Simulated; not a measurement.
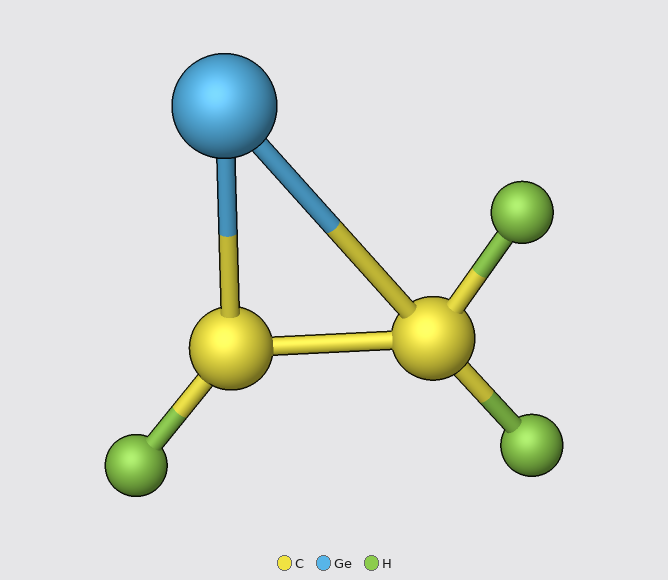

The species has charge +1 and is a spin singlet. Computed geometry: PBE0-D4/def2-TZVP optimisation. No frequency run is at hand to confirm it as a minimum. Properties computed with RKS PBE0-D4/def2-TZVPP.

**Give the HOMO–LUMO gap at this level.**

5.39 eV.

**Give the HOMO energy (Kohn–Sham orbital) at this level.**

−13.94 eV.

Run time: the PBE0-D4/def2-TZVPP run behind this (6 atoms in its input) took 1.5 s of wall time on 2 threads of Intel Xeon 6975P-C. The host was shared, so the time is rough. The program was a development build.
